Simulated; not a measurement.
**CH3AlMg: density, localisation and related maps**

Input

```
crystal:
  periodic: [false, false, false]
  atoms:
    - {symbol: C, position_ang: [0.520611, -0.255533, 0.281411]}
    - {symbol: Al, position_ang: [-0.674661, -1.128235, -0.949080]}
    - {symbol: Mg, position_ang: [1.364517, 0.309311, -1.613719]}
    - {symbol: H, position_ang: [1.505042, -0.760504, 0.350857]}
    - {symbol: H, position_ang: [0.208706, 0.014667, 1.295422]}
    - {symbol: H, position_ang: [-2.272734, -1.173486, -0.968491]}
basis:
  gaussian:
    orbitals: def2-TZVPD
hamiltonian:
  xc: {name: PBE0}
output: {forces: true, orbitals: {seedname: orbitals}}
```

Command:

```sh
dft run input.yaml --threads 2 --pin off --max-ram 4350MiB --events-out events.jsonl --progress --plain --runs-dir runs
```

Geometry: r2SCAN-D4/def2-TZVP.

Level of theory: isolated molecule in a Gaussian basis; Kohn-Sham density functional theory, functional PBE0.

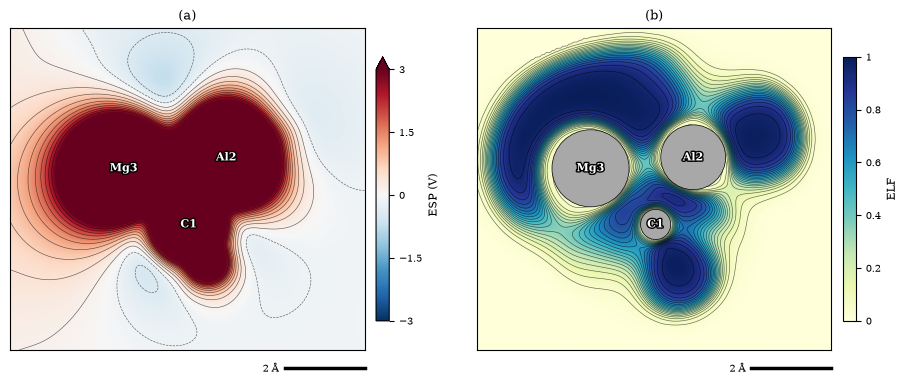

Figure 1. (a) molecular electrostatic potential; (b) electron localisation function on the plane of atoms C1, Mg3 and Al2. Grey discs cover the atomic cores in the ELF map.

### Interpret the plot.

Atoms in the plane: C, Al and Mg. C–Al (1.92 Å): the ELF peaks at about 0.90 between the atoms; a shared but strongly polarised pair. C–Mg (2.15 Å): the ELF peaks at about 0.80 in the valence shell of C, 0.7 Å from its nucleus, and is about 0.50 at the midpoint. Mg–Al (2.58 Å): the ELF is about 0.40 at the midpoint. In this plane, outside the dense part of the molecule, the potential is most negative (−0.7 V) near H6, which lies off the plane.

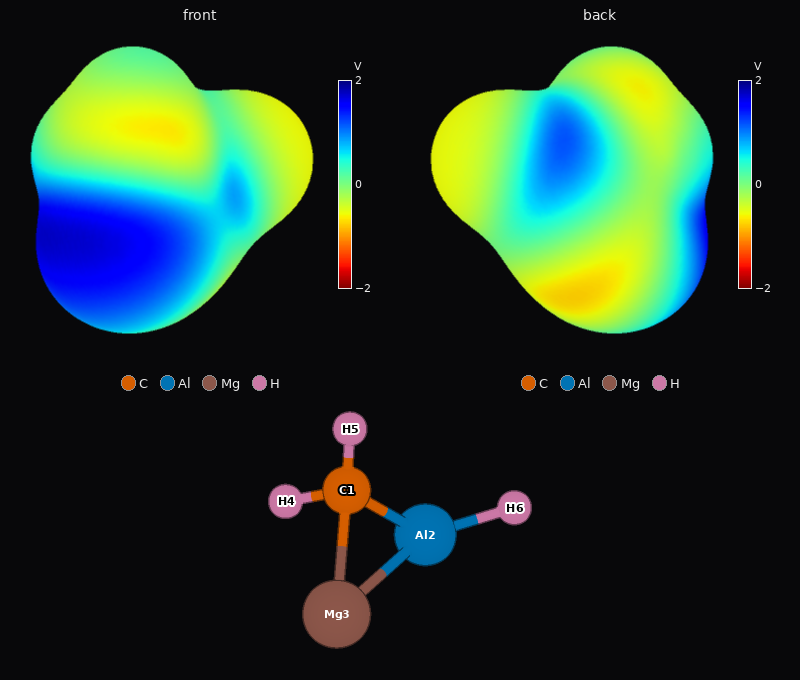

Figure 2. The molecular electrostatic potential painted on the density surface at 0.001 e/bohr³, seen from the front and from behind; the colour scale runs from red (negative) to blue (positive). The bare structure is drawn below in the same view.

### Which sites attract a positive test charge, and which a negative one?

A positive charge is drawn to the negative regions and a negative charge to the positive ones. The most negative region (about −0.7 V, or −16 kcal/mol for a unit charge) lies over H6, the most positive (about +1.7 V, or +39 kcal/mol for a unit charge) over Mg3.

### What dipole moment does the calculation give?

Its dipole moment is 2.21 D.

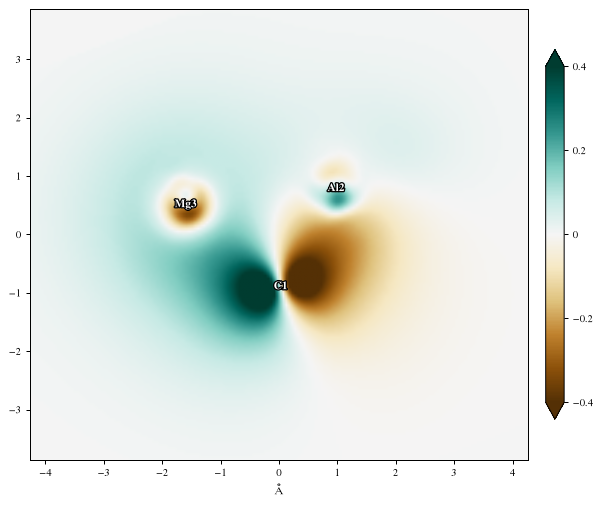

Figure 3. The HOMO−1 on the plane of atoms Al2, C1 and Mg3 (values in Å⁻³ᐟ²; the overall sign is arbitrary).

### Describe this orbital and give its energy.

Its weight (Hirshfeld) is mainly on C1 (about 45 %), Mg3 (about 25 %) and Al2 (about 20 %). Its energy is −6.56 eV.

Run time: the run behind this (6 atoms in its input) needed 2.9 s on 2 threads of Arm Neoverse V1. The host was shared with other jobs. The program was a development build.
